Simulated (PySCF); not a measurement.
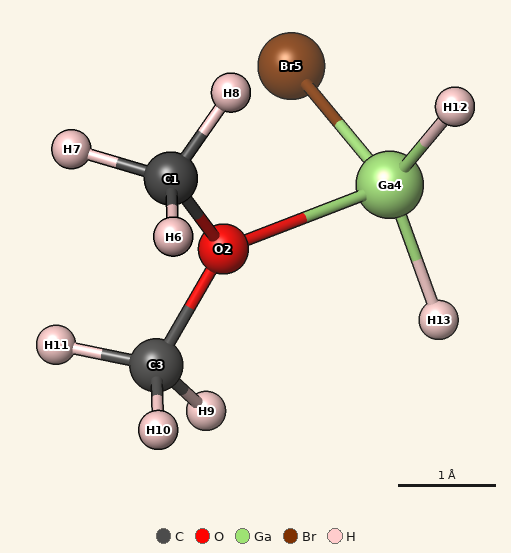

The structure as given in the input (ball-and-stick view, seen at a tilt; atoms are numbered from 1 in the order of the input). Sticks mark near contacts. Bond lengths as drawn: Br–Ga 2.27 Å, C–H 1.09 Å, C–O 1.42 Å, Ga–H 1.55 Å and Ga–O 2.16 Å.

**C2H8BrGaO: NMR shielding calculation**

The run: NMR shielding calculation of C2H8BrGaO. Method and program: GIAO PBE0/pcSseg-1 NMR shielding, non-relativistic, gas phase (PySCF 2.14.0).

Some settings of this run were made unusual or wrong on purpose. The geometry comes from this level: GFN2-xTB, coordinate held. Figures and captions count atoms from 1; the log counts them from 0 in places.

## Log
```
final grid: 13096 points
cycle   1  E = -4653.9348271293  dE = -1.475e+00  |g| = 1.201e+00  |ddm| = 3.156e+00
cycle   2  E = -4653.8797861421  dE =  5.504e-02  |g| = 1.227e+00  |ddm| = 1.052e+00
cycle   3  E = -4654.0238237569  dE = -1.440e-01  |g| = 2.269e-01  |ddm| = 7.030e-01
cycle   4  E = -4654.0297219943  dE = -5.898e-03  |g| = 6.518e-02  |ddm| = 1.308e-01
cycle   5  E = -4654.0302642707  dE = -5.423e-04  |g| = 1.909e-02  |ddm| = 4.404e-02
cycle   6  E = -4654.0303140293  dE = -4.976e-05  |g| = 2.244e-03  |ddm| = 1.108e-02
cycle   7  E = -4654.0303145463  dE = -5.170e-07  |g| = 6.987e-04  |ddm| = 3.038e-03
cycle   8  E = -4654.0303146635  dE = -1.172e-07  |g| = 7.188e-05  |ddm| = 1.077e-03
cycle   9  E = -4654.0303146652  dE = -1.704e-09  |g| = 1.529e-05  |ddm| = 1.099e-04
cycle  10  E = -4654.0303146653  dE = -5.821e-11  |g| = 5.347e-06  |ddm| = 1.646e-05
converged SCF energy = -4654.0303146653

GIAO shielding tensors (ppm)
atom      isotropic    diamagn.    paramagn.     s11        s22        s33       span
  0 C      123.429     246.194    -122.766     91.996     94.203    184.086     92.090
  1 O      326.476     400.802     -74.326    295.176    317.851    366.402     71.226
  2 C      123.303     246.124    -122.821     91.799     94.203    183.905     92.106
  3 Ga    1358.687    2637.594   -1278.906   1302.468   1331.401   1442.194    139.726
  4 Br    2729.184    3126.754    -397.570   2345.386   2804.983   3037.184    691.798
  5 H       28.245      29.639      -1.394     24.504     25.246     34.985     10.481
  6 H       28.134      29.767      -1.633     24.173     25.714     34.517     10.344
  7 H       27.374      29.871      -2.498     22.587     26.376     33.157     10.570
  8 H       27.378      29.874      -2.496     22.587     26.386     33.160     10.573
  9 H       28.249      29.643      -1.394     24.498     25.254     34.994     10.495
 10 H       28.139      29.772      -1.633     24.187     25.718     34.512     10.326
 11 H       26.438      28.794      -2.357     19.722     22.086     37.506     17.784
 12 H       26.429      28.783      -2.354     19.732     22.052     37.502     17.770
```

The run was set up as follows.

## Input
```
{"job": {"kind": "nmr", "xc": "PBE0", "basis": "pcSseg-1", "every": 1, "grid": 0, "pop": false}, "charge": 0, "multiplicity": 1}
C      0.392159     1.462260    -0.092343
O      0.140483     0.068347    -0.091237
C      1.295979    -0.720905    -0.310120
Ga    -1.820907    -0.779133     0.225356
Br    -1.812758    -1.005448     2.486363
H      0.808084     1.777150    -1.054373
H      1.081690     1.727629     0.714728
H     -0.566209     1.958116     0.071515
H      0.974895    -1.764032    -0.299798
H      1.743621    -0.484111    -1.280080
H      2.029160    -0.558220     0.485655
H     -2.637413     0.412696    -0.330255
H     -1.608317    -2.085943    -0.577599
```

The first line tells a small driver script what to run in PySCF; the rest is the geometry in Å.

Launched with:
```bash
OMP_NUM_THREADS=1 python <driver script> task.json out
```

## Outcome

| quantity | value |
| --- | --- |
| outcome | converged |
| total energy | −4654.030315 hartree |
| HOMO | −7.28 eV |
| LUMO | 0.17 eV |
| dipole moment | 5.50 D |
| isotropic shielding, C | 123.3 to 123.4 ppm |
| isotropic shielding, O | 326.5 ppm |
| isotropic shielding, Ga | 1358.7 ppm |
| isotropic shielding, Br | 2729.2 ppm |
| isotropic shielding, H | 26.4 to 28.2 ppm |
| hardware | 1 CPU thread, shared host |
| wall time | 15 s |
| peak memory | 0.84 GiB |

Some settings of this run were drawn to be unusual or wrong; see grid = 0. It converged; results that depend on the unusual settings are not reference values. Spin–orbit coupling is left out, which matters for the heavy atoms.

Hardware used: one thread of Arm Neoverse V1. The machine was shared with other jobs.
